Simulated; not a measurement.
Input

```
crystal:
  periodic: [false, false, false]
  atoms:
    - {symbol: C, position_ang: [-0.399674, 0.399786, -0.058349]}
    - {symbol: Si, position_ang: [-1.434480, -0.517323, 1.138921]}
    - {symbol: C, position_ang: [0.724214, -0.287119, -0.196310]}
    - {symbol: O, position_ang: [1.685553, -0.918679, -0.283927]}
    - {symbol: H, position_ang: [-0.575604, 1.323333, -0.600326]}
basis:
  gaussian: {orbitals: def2-TZVPP}
magnetization: {spin_polarized: true, initial_magnetization: 1}
hamiltonian: {xc: pbe0, dispersion: d4}
output: {orbitals: {seedname: orbitals}}
```

Command:

```sh
dft run in.yaml --threads 2 --pin off --events-out ev --progress --plain --max-ram 4352MiB
```

Geometry: PBE0-D4/def2-TZVP.

Method: UKS PBE0-D4/def2-TZVPP.

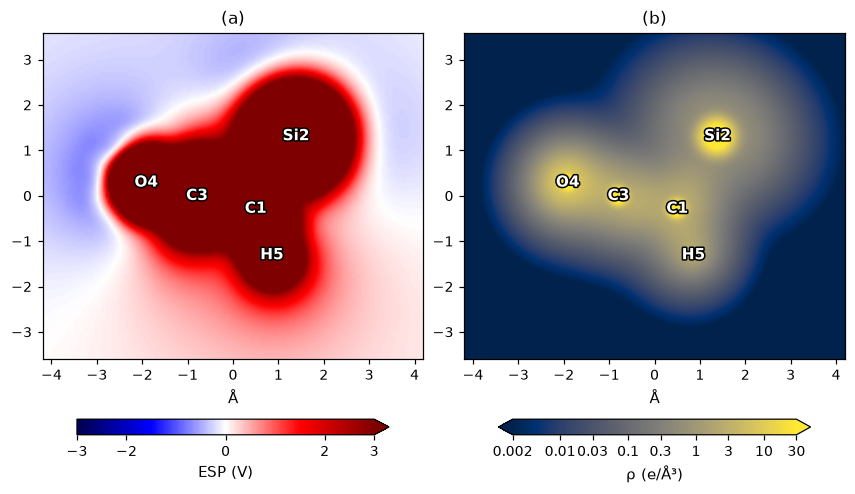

C2HOSi (doublet). (a) molecular electrostatic potential; (b) electron density on the molecular plane.

Describe what can be read from this map.

Answer. Atoms in the plane: C, Si, O and H.
C–O (1.15 Å): the density is about 3.8 e/Å³ at the midpoint.
C–C (1.32 Å): the density is about 2.3 e/Å³ at the midpoint.
C–Si (1.83 Å): ρ is about 0.93 e/Å³ halfway.
C–H (1.09 Å): the density is about 2 e/Å³ at the midpoint.
Outside the dense part of the molecule the potential is most negative (−0.7 V) near O4.

Cost: the PBE0-D4/def2-TZVPP run behind this (5 atoms in its input) took 4.1 s of wall time on 2 threads of AMD EPYC 7R43. The host was shared, so the time is rough. The program was a development build.
